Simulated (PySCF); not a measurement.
```xyz
4
charge 0, multiplicity 1
B     0.2053   -0.2925   -0.8130
F    -0.8973   -0.9865   -0.6216
H     1.2422   -0.7860   -0.4735
H     0.1045    0.7897   -1.3152
```

What structure does this define?

The molecule is BFH₂. This geometry has C2v symmetry. All atoms lie on one plane. Coordination: 1 B trigonal planar.

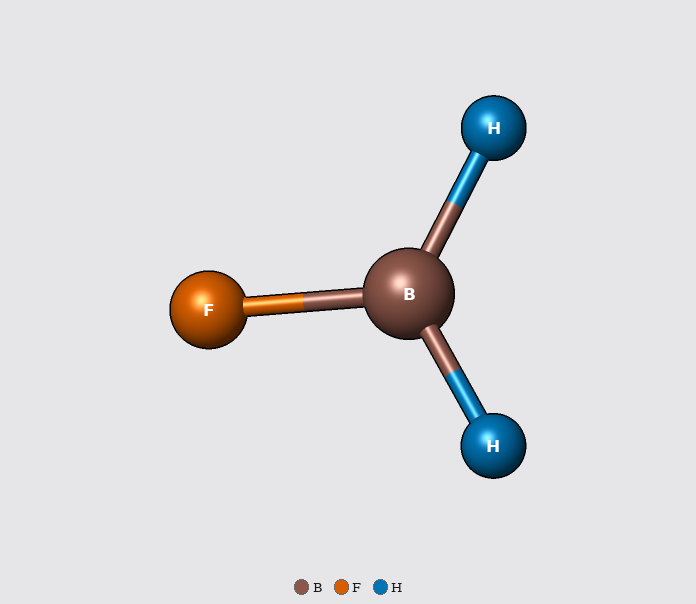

Simulated data, not a measurement (program: PySCF).

Run time: the PBE0-D4/def2-TZVP vibrational analysis behind this (4 atoms in its input) needed 40 s of wall time on 4 threads of Intel Xeon at 2.5 GHz. The host was shared with other jobs, which can slow a run.
